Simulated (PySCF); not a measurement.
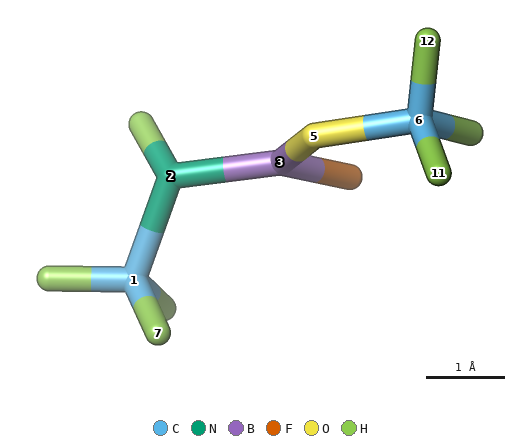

Fig. 1: The starting structure (stick view, seen at a tilt; atoms are numbered from 1 in the order of the input). Bond lengths as drawn: B–F 1.36 Å, B–N 1.45 Å, B–O 1.32 Å, C–H 1.09 to 1.10 Å, C–N 1.46 Å, C–O 1.41 Å and H–N 1.01 Å.

# Saddle-point search, with input and output: C$_{2}$H$_{7}$BFNO

- system: C$_{2}$H$_{7}$BFNO
- method: B3LYP-D3(BJ)/def2-SVP saddle search from the GFN2-xTB point and Hessian, gas phase (PySCF 2.14.0)

**The input**
```
{"job": {"xc": "B3LYP", "basis": "def2-SVP", "kind": "refine"}, "charge": 0, "multiplicity": 1}
C      1.908554    -1.603399    -1.217801
N      1.263326    -0.777417    -0.204064
B     -0.185054    -0.659460    -0.232800
F     -0.964245    -1.748024    -0.002604
O     -0.761600     0.503859    -0.483763
C     -2.155463     0.733019    -0.533754
H      1.602838    -1.244781    -2.199121
H      1.651133    -2.668495    -1.141878
H      2.988650    -1.493884    -1.126928
H      1.622808    -1.016327     0.710658
H     -2.401638     1.118495    -1.524603
H     -2.404232     1.483927     0.218068
H     -2.721484    -0.180475    -0.343058
```

The first line tells a small driver script what to run in PySCF; the rest is the geometry in Å.

Hardware: 1 CPU thread, shared host.

Run as:
```bash
OMP_NUM_THREADS=1 python <driver script> task.json out
```

**Log**
```
step      E/eV     max force
  0     -9115.21890   1.2986
  1     -9115.25849   0.2909
  2     -9115.26082   0.0607
  3     -9115.26106   0.0197
  4     -9115.26112   0.0300
  5     -9115.26107   0.0079
```

**Trajectory as extended XYZ (Å, eV, eV/Å), 6 frames, from step=0 to step=5**
```
13
Properties=species:S:1:pos:R:3:forces:R:3 step=0 energy=-9115.21890
C     1.9086   -1.6034   -1.2178   -0.4090   0.2390   0.5020
N     1.2633   -0.7774   -0.2041   -0.1430   0.1900  -0.1270
B    -0.1851   -0.6595   -0.2328    0.6860  -1.0590   0.3070
F    -0.9642   -1.7480   -0.0026   -0.0510   0.1210  -0.0260
O    -0.7616    0.5039   -0.4838   -0.3360   0.8760  -0.2060
C    -2.1555    0.7330   -0.5338    0.3340  -0.1090   0.0110
H     1.6028   -1.2448   -2.1991    0.0230   0.0480  -0.4970
H     1.6511   -2.6685   -1.1419    0.0190  -0.3850  -0.1160
H     2.9886   -1.4939   -1.1269    0.4280  -0.0440  -0.1530
H     1.6228   -1.0163    0.7107    0.0030  -0.0230   0.3400
H    -2.4016    1.1185   -1.5246   -0.1740   0.1480  -0.2620
H    -2.4042    1.4839    0.2181   -0.1730   0.2400   0.1780
H    -2.7215   -0.1805   -0.3431   -0.2070  -0.2430   0.0490
13
Properties=species:S:1:pos:R:3:forces:R:3 step=1 energy=-9115.25849
C     1.8939   -1.6142   -1.2067    0.1230  -0.0520  -0.1080
N     1.2881   -0.7577   -0.1943   -0.0140  -0.0050   0.0700
B    -0.1550   -0.6379   -0.2101   -0.1390   0.2320  -0.1070
F    -0.9550   -1.7050    0.0087    0.0240  -0.0980   0.0420
O    -0.7531    0.5466   -0.4768    0.1300  -0.1710   0.0640
C    -2.1555    0.7247   -0.5395   -0.1290   0.0650   0.0240
H     1.6081   -1.2619   -2.2136    0.0000  -0.0060   0.0550
H     1.6173   -2.6888   -1.1459   -0.0030   0.0410   0.0210
H     2.9965   -1.5525   -1.1578   -0.1040   0.0070   0.0090
H     1.6477   -0.9786    0.7337   -0.0070   0.0110  -0.0300
H    -2.4138    1.1698   -1.5160    0.0080  -0.0340   0.0680
H    -2.4712    1.4280    0.2536    0.0460  -0.0880  -0.0950
H    -2.7045   -0.2254   -0.4169    0.0650   0.0990  -0.0140
13
Properties=species:S:1:pos:R:3:forces:R:3 step=2 energy=-9115.26082
C     1.8967   -1.6152   -1.2085   -0.0220   0.0140   0.0160
N     1.2845   -0.7570   -0.1983    0.0030   0.0020  -0.0180
B    -0.1603   -0.6428   -0.2151    0.0320  -0.0370   0.0360
F    -0.9464   -1.7195    0.0219   -0.0100   0.0320  -0.0070
O    -0.7559    0.5363   -0.4802   -0.0250   0.0140  -0.0180
C    -2.1577    0.7288   -0.5409    0.0010  -0.0100  -0.0120
H     1.6058   -1.2687   -2.2140   -0.0030  -0.0010  -0.0030
H     1.6245   -2.6887   -1.1379    0.0030  -0.0070  -0.0010
H     2.9948   -1.5441   -1.1578    0.0160   0.0010  -0.0020
H     1.6439   -0.9733    0.7302   -0.0030  -0.0030  -0.0070
H    -2.4121    1.1865   -1.5107    0.0050  -0.0150   0.0280
H    -2.4638    1.4219    0.2593    0.0010  -0.0080  -0.0100
H    -2.7103   -0.2173   -0.4296    0.0030   0.0190  -0.0010
13
Properties=species:S:1:pos:R:3:forces:R:3 step=3 energy=-9115.26106
C     1.8962   -1.6170   -1.2070    0.0000   0.0010   0.0010
N     1.2843   -0.7562   -0.1996    0.0050  -0.0080   0.0060
B    -0.1599   -0.6429   -0.2153   -0.0060   0.0080  -0.0170
F    -0.9495   -1.7192    0.0078    0.0010  -0.0050   0.0040
O    -0.7558    0.5378   -0.4761   -0.0020   0.0030   0.0030
C    -2.1573    0.7288   -0.5390    0.0010   0.0000   0.0060
H     1.6023   -1.2754   -2.2133   -0.0020  -0.0030   0.0010
H     1.6279   -2.6913   -1.1320    0.0010  -0.0020   0.0030
H     2.9947   -1.5424   -1.1594    0.0010   0.0000  -0.0010
H     1.6467   -0.9660    0.7291    0.0010   0.0050  -0.0050
H    -2.4099    1.1879   -1.5077   -0.0020  -0.0010   0.0020
H    -2.4657    1.4201    0.2617    0.0000  -0.0030  -0.0050
H    -2.7105   -0.2169   -0.4309    0.0040   0.0040   0.0010
13
Properties=species:S:1:pos:R:3:forces:R:3 step=4 energy=-9115.26112
C     1.8997   -1.6188   -1.2060    0.0090  -0.0130  -0.0150
N     1.2809   -0.7603   -0.2022    0.0000   0.0040   0.0110
B    -0.1629   -0.6456   -0.2201   -0.0180   0.0240  -0.0010
F    -0.9551   -1.7190    0.0076    0.0040  -0.0080  -0.0010
O    -0.7570    0.5363   -0.4817    0.0210  -0.0100   0.0030
C    -2.1577    0.7312   -0.5381   -0.0160   0.0100  -0.0060
H     1.5991   -1.2868   -2.2138    0.0000  -0.0030   0.0070
H     1.6450   -2.6961   -1.1243    0.0000   0.0030   0.0010
H     2.9976   -1.5307   -1.1619   -0.0040  -0.0020  -0.0040
H     1.6420   -0.9658    0.7278    0.0020   0.0060  -0.0010
H    -2.4129    1.1981   -1.5027    0.0000  -0.0060   0.0070
H    -2.4620    1.4179    0.2682    0.0010  -0.0030  -0.0030
H    -2.7131   -0.2135   -0.4344    0.0010  -0.0010   0.0010
13
Properties=species:S:1:pos:R:3:forces:R:3 step=5 energy=-9115.26107
C     1.8976   -1.6177   -1.2069    0.0010   0.0010   0.0050
N     1.2829   -0.7590   -0.1995   -0.0010   0.0030  -0.0040
B    -0.1612   -0.6433   -0.2162    0.0020  -0.0070  -0.0030
F    -0.9520   -1.7174    0.0143    0.0010   0.0020   0.0030
O    -0.7557    0.5371   -0.4813   -0.0040   0.0050   0.0000
C    -2.1572    0.7299   -0.5402   -0.0020  -0.0020   0.0030
H     1.5970   -1.2815   -2.2129   -0.0030  -0.0010  -0.0030
H     1.6381   -2.6938   -1.1276   -0.0010  -0.0020   0.0010
H     2.9957   -1.5344   -1.1638    0.0000  -0.0010  -0.0020
H     1.6441   -0.9689    0.7294    0.0030   0.0010   0.0020
H    -2.4109    1.1967   -1.5050   -0.0010  -0.0020   0.0030
H    -2.4642    1.4153    0.2662    0.0020  -0.0040  -0.0060
H    -2.7108   -0.2162   -0.4382    0.0040   0.0060   0.0000
```

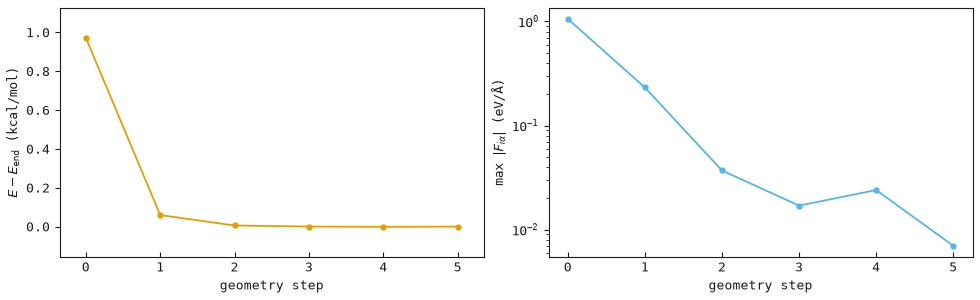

Fig. 2: Progress of the saddle-point search, step by step (steps are counted from 0).

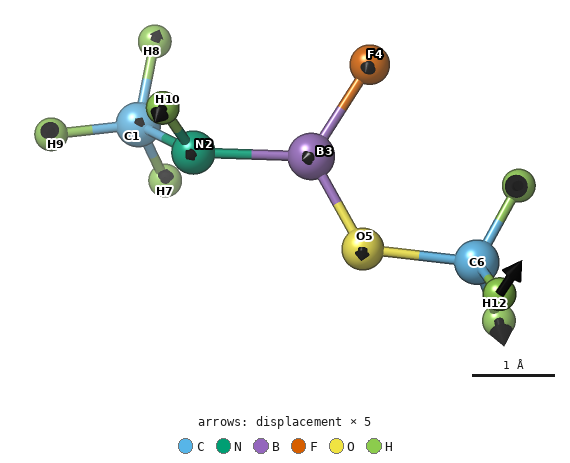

Fig. 3: The starting structure with the displacements as black arrows, magnified 5 times (ball-and-stick view, seen at a tilt). The two geometries are laid on each other by the best rigid fit. The energy falls by 0.97 kcal/mol in 5 geometry steps. Largest force component: 1.1 eV/Å at the start, 0.007 eV/Å at the end. The largest moves after the best rigid fit, 0.10 Å, are those of H12 and H13. By element the largest moves are H 0.10 Å, F 0.04 Å, O 0.03 Å, B 0.03 Å, N 0.03 Å, C 0.02 Å. Among the contacts that change: B3–O5 1.322 → 1.348 Å, C1–H7 1.089 → 1.102 Å, C1–H8 1.098 → 1.110 Å, N2–H10 1.012 → 1.019 Å. Among the angles that change: H7–C1–H9 108.7° → 106.5°. (Atoms are counted from 1 in the order of the input.)

**Key numbers**

| quantity | value |
| --- | --- |
| outcome | converged |
| total energy | −334.979669 hartree |
| wall time | 47 s |
| peak memory | 0.55 GiB |

Hardware used: one thread of Intel Xeon Platinum 8488C. The machine was shared with other jobs.
